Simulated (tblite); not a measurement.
## Run report: C$_{5}$H$_{6}$N$_{2}$O, molecular dynamics

System: C$_{5}$H$_{6}$N$_{2}$O.
Method: GFN2-xTB Langevin dynamics, gas phase (tblite 0.8.0).

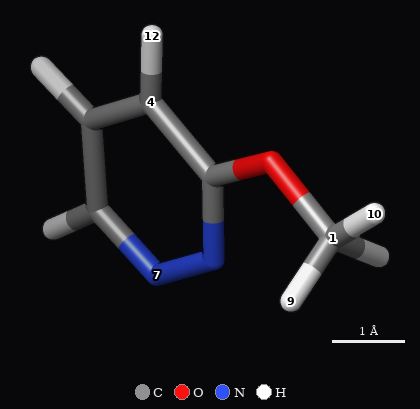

The input geometry (stick view, seen at a tilt; atoms are numbered from 1 in the order of the input). Bond lengths as drawn: C–C 1.37 to 1.41 Å, C–H 1.08 to 1.09 Å, C–N 1.31 to 1.32 Å, C–O 1.34 to 1.42 Å and N–N 1.30 Å.

Input:
```
{"job": {"kind": "md", "xc": "GFN2-xTB", "basis": "xTB", "temperature": 400, "steps": 2000, "every": 50}, "charge": 0, "multiplicity": 1}
C     -2.559966    -0.132095     0.079747
O     -1.481012     0.786948     0.069786
C     -0.254611     0.257491     0.013398
C      0.850315     1.133093     0.004097
C      2.092056     0.553668    -0.054644
C      2.144040    -0.845871    -0.097473
N      1.068159    -1.596322    -0.085674
N     -0.117199    -1.057692    -0.031690
H     -2.553304    -0.742724    -0.825187
H     -3.463660     0.471452     0.127306
H     -2.493767    -0.792798     0.946320
H      0.690849     2.198658     0.042345
H      2.995314     1.144486    -0.067832
H      3.082109    -1.378765    -0.142665
```

The first line tells a small driver script what to run in tblite; the rest is the geometry in Å.

Machine: 1 CPU thread, shared host.

Command:
```bash
OMP_NUM_THREADS=1 python <driver script> task.json out
```

What the program printed:
```
t/fs     T/K      E/eV
    0.0   309.9   -643.23211
   25.0   207.1   -642.83592
   50.0   304.3   -642.87886
   75.0   279.7   -642.89148
  100.0   204.8   -642.56598
  125.0   451.1   -642.82007
  150.0   319.8   -642.70015
  175.0   276.0   -642.57163
  200.0   361.5   -642.73119
  225.0   396.4   -642.76006
  250.0   381.1   -642.52483
  275.0   340.0   -642.39678
  300.0   415.5   -642.64550
  325.0   529.4   -642.64981
  350.0   441.4   -642.54850
  375.0   487.2   -642.77416
  400.0   488.1   -642.59078
  425.0   397.1   -642.56691
  450.0   347.9   -642.33042
  475.0   498.1   -642.62060
  500.0   434.0   -642.43076
  525.0   251.9   -642.19963
  550.0   376.3   -642.59934
  575.0   328.4   -642.57575
  600.0   336.6   -642.61525
  625.0   335.7   -642.42390
  650.0   384.8   -642.60005
  675.0   322.1   -642.64357
  700.0   391.0   -642.87037
  725.0   305.0   -642.69793
  750.0   398.8   -642.66888
  775.0   197.5   -642.54796
  800.0   351.4   -642.61279
  825.0   311.6   -642.62675
  850.0   195.2   -642.59965
  875.0   255.6   -642.55062
  900.0   337.8   -642.64301
  925.0   306.3   -642.62053
  950.0   376.1   -642.82196
  975.0   325.2   -642.75949
 1000.0   281.8   -642.88059
```

Trajectory as extended XYZ (Å, eV, eV/Å), 7 of the 41 frames kept, from step=0 to step=40:
```
14
Properties=species:S:1:pos:R:3:forces:R:3 step=0 time_fs=0.0 energy=-643.23211 temperature=309.9
C    -2.5600   -0.1321    0.0797   -0.0009  -0.0009   0.0001
O    -1.4810    0.7869    0.0698   -0.0013  -0.0033   0.0012
C    -0.2546    0.2575    0.0134   -0.0004  -0.0003   0.0002
C     0.8503    1.1331    0.0041   -0.0003   0.0016  -0.0013
C     2.0921    0.5537   -0.0546    0.0007  -0.0013   0.0010
C     2.1440   -0.8459   -0.0975   -0.0011  -0.0039  -0.0022
N     1.0682   -1.5963   -0.0857   -0.0033  -0.0025   0.0014
N    -0.1172   -1.0577   -0.0317   -0.0040  -0.0012   0.0019
H    -2.5533   -0.7427   -0.8252    0.0036   0.0021   0.0013
H    -3.4637    0.4715    0.1273    0.0015   0.0013  -0.0005
H    -2.4938   -0.7928    0.9463    0.0029   0.0010  -0.0019
H     0.6908    2.1987    0.0423   -0.0002   0.0035  -0.0023
H     2.9953    1.1445   -0.0678   -0.0017   0.0062   0.0033
H     3.0821   -1.3788   -0.1427    0.0044  -0.0023  -0.0023
14
Properties=species:S:1:pos:R:3:forces:R:3 step=7 time_fs=175.0 energy=-642.57163 temperature=276.0
C    -2.6560    0.1416    0.0893    2.0066  -1.3963   1.6608
O    -1.4073    0.8536   -0.1103   -0.0638   0.0528  -0.7977
C    -0.2131    0.2213   -0.0187   -1.5172  -1.6823   0.3023
C     0.9949    0.8632   -0.1266    1.6870   0.0379   1.1666
C     2.0792    0.0334    0.2381    1.1291   2.4864  -0.6664
C     1.9899   -1.3209    0.3943   -1.2852   1.0024  -0.2248
N     0.8094   -1.8519    0.4355   -2.0192  -0.2296  -0.3794
N    -0.2292   -1.0975    0.2693   -1.1493   0.0479   0.0607
H    -3.4853    0.7973   -0.0256   -0.1979   0.6671  -0.1358
H    -2.5464   -0.2129    1.1673   -0.6821   0.1460  -1.0872
H    -2.7683   -0.7573   -0.5447    0.3014   0.5218   0.1315
H     1.1075    1.9486   -0.2195   -0.0567  -0.5998  -0.1152
H     3.0623    0.4858    0.4023   -0.2664   0.0610  -0.3474
H     2.7293   -2.0207    0.4708    2.1137  -1.1155   0.4319
14
Properties=species:S:1:pos:R:3:forces:R:3 step=13 time_fs=325.0 energy=-642.64981 temperature=529.4
C    -2.4586   -0.0629   -0.3083   -0.4523   0.4807  -0.5356
O    -1.2696    0.6086    0.1134    0.5298  -0.2450  -0.5592
C    -0.1436   -0.1624    0.0850   -0.0876   1.7637   1.0984
C     1.1434    0.4408    0.2856   -0.2866  -0.5081  -0.1010
C     2.2473   -0.3828    0.1792   -1.4378   1.4673  -0.1822
C     2.0033   -1.7095   -0.0023    0.5060  -1.4555  -0.6970
N     0.8199   -2.2136   -0.0368   -2.4863  -0.1877   0.1084
N    -0.2765   -1.4502    0.0136    1.2999  -1.4055  -0.4760
H    -3.3547    0.5303    0.0366    1.1080  -0.8684   0.0451
H    -2.3455   -1.0974   -0.0201   -0.6511  -0.2246   0.7409
H    -2.5433   -0.1461   -1.4102    0.3112   0.5363   0.1702
H     1.3713    1.4613    0.5192   -0.7074   0.4112  -0.1495
H     3.1532    0.1209    0.1047    1.6694   0.1826   0.2699
H     2.7173   -2.4767   -0.2378    0.6849   0.0531   0.2677
14
Properties=species:S:1:pos:R:3:forces:R:3 step=20 time_fs=500.0 energy=-642.43076 temperature=434.0
C    -2.0674   -0.1597   -0.1988    0.1481  -0.5312   1.9624
O    -0.8555    0.5343   -0.1410    0.4238   0.5113   0.3870
C     0.1579   -0.2124    0.2564   -0.2915  -2.5950  -0.1996
C     1.3576    0.3905    0.5301    1.4307   2.3168  -0.1593
C     2.4733   -0.3684    0.8468   -2.7994  -0.3252  -0.9361
C     2.3365   -1.7291    0.8038   -0.4287  -0.8539   0.3913
N     1.1422   -2.2498    0.6104   -1.0555  -1.2439  -0.3655
N     0.0324   -1.6193    0.3353    2.0669   2.5766   0.4026
H    -2.8032    0.6236   -0.3119   -0.4695  -0.2502   0.1085
H    -2.1194   -0.7831    0.7967   -0.5432   0.9775  -1.7600
H    -1.9780   -0.8094   -1.0337   -0.5664  -0.8471  -0.6776
H     1.4660    1.5355    0.4020   -0.3490  -1.8997   0.3711
H     3.3630    0.0472    0.9973    3.3217   1.7505   0.7063
H     3.1839   -2.4180    1.0034   -0.8882   0.4135  -0.2311
14
Properties=species:S:1:pos:R:3:forces:R:3 step=27 time_fs=675.0 energy=-642.64357 temperature=322.1
C    -1.9378   -0.1809   -0.4781    2.4584   0.6484   0.1833
O    -0.8360    0.6524    0.0518   -0.2347  -0.8387  -0.2468
C     0.3148   -0.0167    0.3321   -2.4333   0.4612  -0.1272
C     1.4224    0.6305    0.7541    1.9022   3.9775   1.1544
C     2.6052   -0.0494    0.8928   -1.8055  -1.2976   0.3054
C     2.5107   -1.4353    0.9025    0.0448  -0.8679  -1.1726
N     1.3718   -2.0131    0.5972   -0.6921  -0.2791   0.3587
N     0.3001   -1.3082    0.3353    0.1272  -2.4028  -0.6273
H    -2.7334    0.4916   -0.6291   -0.8179   0.6650  -0.2608
H    -2.1621   -0.9437    0.2224   -0.2793  -0.6703   0.6802
H    -1.5521   -0.6335   -1.3884   -0.2802  -0.0402  -0.1956
H     1.3772    1.7411    1.0518    0.0888  -1.5274  -0.8502
H     3.4823    0.3680    1.1781    2.2557   1.4875   0.6975
H     3.3355   -2.1558    1.0160   -0.3339   0.6847   0.1011
14
Properties=species:S:1:pos:R:3:forces:R:3 step=33 time_fs=825.0 energy=-642.62675 temperature=311.6
C    -1.8548   -0.3155    0.0397   -0.5169   0.6736  -0.0889
O    -0.6427    0.3623    0.1890    0.2603   1.5073   0.4795
C     0.5149   -0.1952    0.5731   -1.9154  -1.1398  -0.5755
C     1.5622    0.6606    0.8986    1.0739  -0.4690   0.3503
C     2.7404   -0.0059    1.2051    1.6351   1.8345   1.8642
C     2.7722   -1.3624    1.1005   -1.7167  -2.3367  -1.1881
N     1.7129   -2.1013    0.7199   -0.8132   0.8271   0.8032
N     0.5208   -1.5402    0.5794    2.4082   0.6689  -0.2124
H    -2.5487    0.4554   -0.3525    0.2374  -0.3670   0.3840
H    -2.2414   -0.7729    0.9419    0.0641   0.1506   0.4599
H    -1.7749   -1.0814   -0.6793    0.2035  -1.0911  -1.0193
H     1.4478    1.7315    0.9609   -0.0897  -0.1527  -0.1233
H     3.6686    0.4547    1.7494   -1.7465  -0.3076  -1.3519
H     3.5712   -2.0474    1.2503    0.9159   0.2020   0.2183
14
Properties=species:S:1:pos:R:3:forces:R:3 step=40 time_fs=1000.0 energy=-642.88059 temperature=281.8
C    -1.9263   -0.1942    0.4024   -0.0975  -0.2806   1.1358
O    -0.7184    0.5304    0.5279    0.9861  -0.5918   0.0423
C     0.4364   -0.1740    0.7184   -0.3849   0.9708  -1.0875
C     1.6468    0.5561    0.7044    0.9082  -2.2261   0.8974
C     2.8080   -0.2336    0.8787   -0.8937   2.6450   0.5143
C     2.6711   -1.5990    0.9350    0.8123  -0.5042   0.0672
N     1.5254   -2.1829    0.8959   -2.2412  -0.1312   0.0274
N     0.4039   -1.4719    0.8139    0.4886  -1.3362  -0.0047
H    -2.6569    0.5361    0.7362   -0.4421   0.0515  -0.3863
H    -1.9605   -1.0171    1.1528    0.1569   0.2093  -0.6563
H    -2.1164   -0.5728   -0.6100    0.1973   0.1658   0.2976
H     1.5924    1.5984    0.7997    0.2521   1.0450  -0.1994
H     3.7192    0.2761    1.1782    0.0891  -0.1840  -0.5197
H     3.4953   -2.2838    1.0875    0.1689   0.1668  -0.1280
```

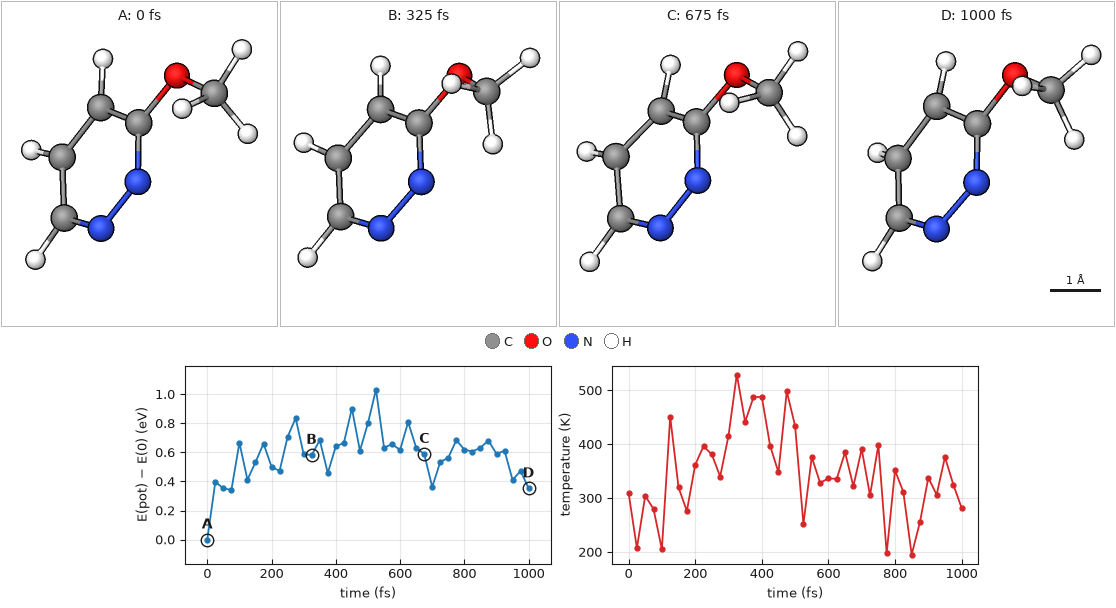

Frames of the molecular dynamics (ball-and-stick, seen at a tilt) above the curves, on which the letters mark them. The trajectory kept here has 41 frames over 1000 fs. The temperature starts at 310 K, ranges from 195 to 529 K and averages 324 K over the second half. The potential energy ends 0.352 eV above its first value. After an unweighted best fit of the last frame on the first, the root-mean-square displacement is 0.90 Å, and H11 has moved furthest (1.93 Å).

Key numbers:

```json
{"quantity": "outcome", "value": "finished"}
{"quantity": "mean temperature over the second half", "value": "324 K"}
{"quantity": "trajectory", "value": "41 frames kept, 1000 fs"}
{"quantity": "wall time", "value": "26 s"}
{"quantity": "peak memory", "value": "0.18 GiB"}
```

Hardware: one thread of Intel Xeon at 2.5 GHz. The machine was shared with other jobs.
